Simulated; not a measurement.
GaN2H6Cl: several calculations on one system

### Relaxation

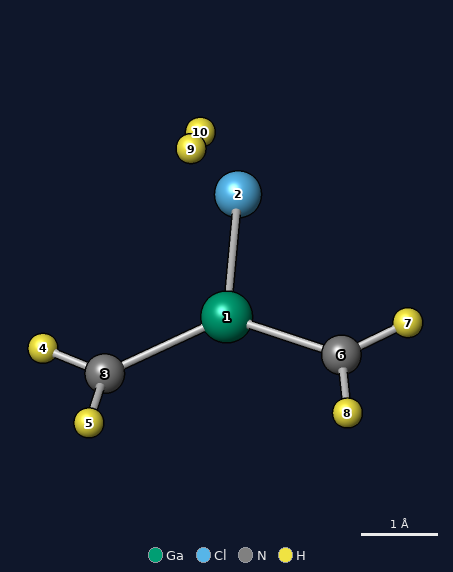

Starting structure of GaN₂H₆Cl. The picture is a ball-and-stick view, seen from a free direction.

The run was meant to prepare an end point of a later path (reaction) calculation, from a guessed geometry; whether the relaxed structure still is that end point isn't judged here.

Method: RHF/def2-SVP.

The input:
```yaml
crystal:
  periodic: [false, false, false]
  atoms:
    - { symbol: Ga, position_ang: [-0.000139, -0.19741, -0.148109] }
    - { symbol: Cl, position_ang: [0.00331, -0.759187, 1.995394] }
    - { symbol: "N", position_ang: [1.601397, -0.078853, -0.971258] }
    - { symbol: H, position_ang: [2.467587, -0.184859, -0.484888] }
    - { symbol: H, position_ang: [1.729059, 0.279454, -1.894843] }
    - { symbol: "N", position_ang: [-1.607891, 0.026238, -0.931259] }
    - { symbol: H, position_ang: [-2.472922, -0.077264, -0.441085] }
    - { symbol: H, position_ang: [-1.747441, 0.199167, -1.905252] }
    - { symbol: H, position_ang: [0.105181, 2.286021, 1.083575] }
    - { symbol: H, position_ang: [0.076959, 1.787892, 1.591126] }
basis:
  gaussian: { orbitals: def2-SVP }
hamiltonian:
  xc: hf
relax:
  f_tol: 0.03
  max_steps: 50
```

Command:
```bash
dft run input.yaml --threads 2 --pin off --max-ram 3072MiB --backend cpu --events-out ev --progress --plain --runs-dir out
```

### What does the optimiser find from here?

H9 moves most after the best rigid fit: 1.43 Å. Largest moves by element: H 1.43 Å, N 0.33 Å, Ga 0.28 Å, Cl 0.21 Å. Near-neighbour distances that change, for instance: Ga1–Cl2 2.216 → 2.168 Å, H9–H10 0.712 → 0.747 Å. Over 19 accepted moves (21 points after the start) the energy falls by 0.158 eV. Largest force component: 1.2 eV/Å at the start, 0.0027 eV/Å at the end. The line search rejected the trial steps at points 13, 15 of the run, counted from 0. The forces were under the threshold at step 11 (counted from 0), but the run went on from there.

The structure at the end:

```xyz
10

Ga   -0.0005   -0.3801   -0.3543
Cl    0.0166   -0.7420    1.7828
N     1.5955   -0.2752   -1.1877
H     2.4700   -0.3736   -0.7124
H     1.7219   -0.0999   -2.1640
N    -1.6096   -0.2130   -1.1517
H    -2.4764   -0.2770   -0.6568
H    -1.7508   -0.0327   -2.1251
H     0.1012    3.2070    2.1780
H     0.0874    2.4677    2.2844
```

The end point in the same view:

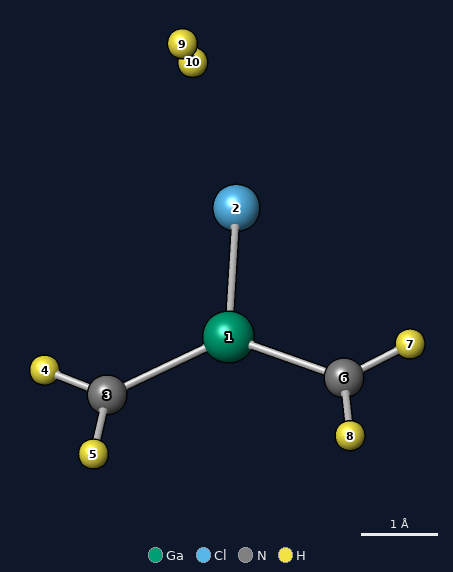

Limits of the set-up: the start holds two separate molecules, 2.6 Å apart at their closest, whose relative position is a soft coordinate and is computed without a dispersion correction; Hartree-Fock leaves out electron correlation.

### Relaxation

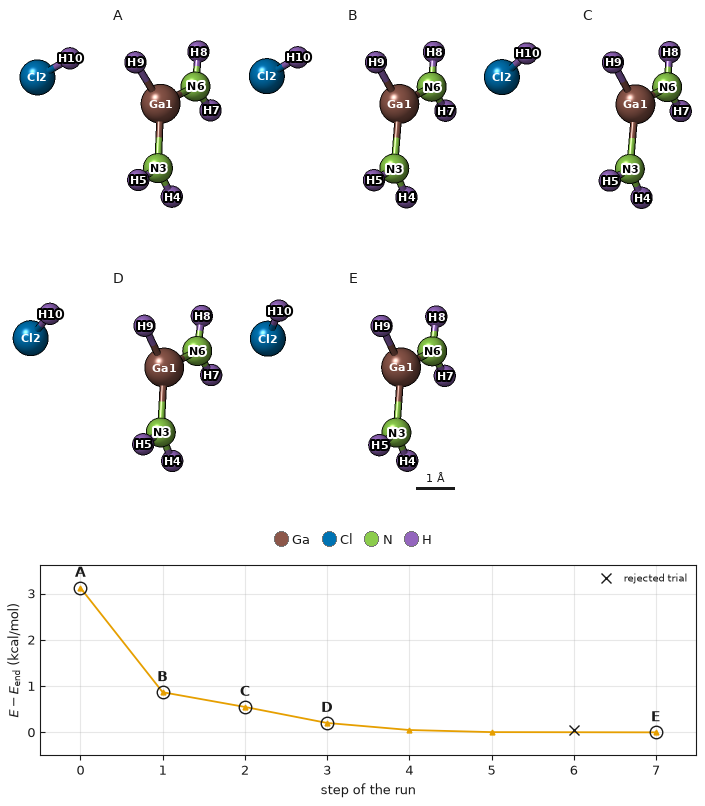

Frames of a relaxation of GaN2H6Cl, marked on the history of the run. A ball-and-stick model, seen at a tilt.

The run was meant to prepare an end point of a later path (reaction) calculation, from a guessed geometry; whether the relaxed structure still is that end point isn't judged here.

Theory: RHF/def2-SVP. (no spin polarisation; force threshold 0.03 eV/Å; at most 50 steps)

Q: What happens along the run?

A: Over 6 accepted moves (7 points after the start) the energy falls by 3.12 kcal/mol. The largest force component goes from 1.3 to 0.029 eV/Å. The line search rejected the trial step at point 6 of the run, counted from 0. The forces were under the threshold at step 5 (counted from 0), but the run went on from there. H10 moves most after the best rigid fit: 0.76 Å. By element the largest moves are H 0.76 Å, Cl 0.19 Å, Ga 0.16 Å, N 0.10 Å. Some distances before and after: Ga1–Cl2 3.444 → 3.755 Å, Cl2–H10 1.326 → 1.273 Å. Cost: 40 s on 2 threads of Intel(R) Xeon(R) Processor @ 2.50GHz (Skylake/Cascade Lake), on a shared host, peak memory 0.25 GiB. From step 0 to 1: H10 moves most (0.20 Å), energy −2.25 kcal/mol. From step 1 to 2: H10 moves most (0.19 Å), energy −0.32 kcal/mol. From step 2 to 3: H10 moves most (0.20 Å), energy −0.35 kcal/mol. From step 3 to 7: H10 moves most (0.18 Å), energy −0.20 kcal/mol.

```
step  E − E(0), kcal/mol  largest force component, eV/Å      note
   0                0.00                         1.2506          
   1               -2.25                         0.5427          
   2               -2.57                         0.6677          
   3               -2.92                         0.3165          
   4               -3.07                         0.2564          
   5               -3.12                         0.0199          
   6               -3.07                         0.3058  rejected
   7               -3.12                         0.0294
```

Limits of the set-up: Hartree-Fock leaves out electron correlation.

### Path

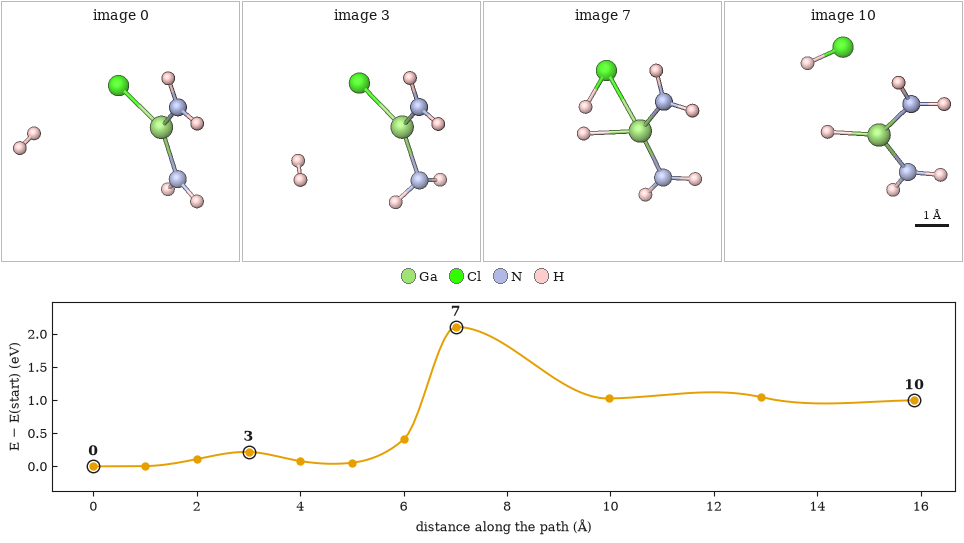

A search for the minimum-energy path of GaN2H6Cl, made up at the start of GaN$_{2}$H$_{4}$Cl and H$_{2}$ by the nudged elastic band. Images are numbered from 0 (start) to 10 (end). Style: ball-and-stick. Shown from a free direction.

Level of theory: RHF/def2-SVP. Settings: 9 movable images; climbing image; force threshold 0.05 eV/Å; iteration limit 60; starting path through a guess of the saddle point.

Question: Describe the mechanism and the energy profile.

Answer: The energy climbs by 2.11 eV to image 7 and then falls by 1.11 eV, so the end point sits at +1.00 eV. The path has more than one stage, and so few images may leave a stage unresolved. Breaking: Cl–Ga (2.17 → 3.76 Å), H–H (0.75 → 2.90 Å). Forming: Cl–H (3.25 → 1.27 Å), Ga–H (4.39 → 1.57 Å). The band converged in 29 iterations. The largest component of the band force went from 13 to 0.037 eV/Å. The climbing image converged on the top of the path. Its vibrational analysis gives one imaginary mode (1412i cm⁻¹), as a transition state must have.

Limits of the set-up: the start holds two separate molecules, 3.2 Å apart at their closest, whose relative position is a soft coordinate and is computed without a dispersion correction; Hartree-Fock leaves out electron correlation.

Cost: 18 min on 2 threads of Intel(R) Xeon(R) Processor @ 2.50GHz (Skylake/Cascade Lake) (shared host), peak memory 0.25 GiB.
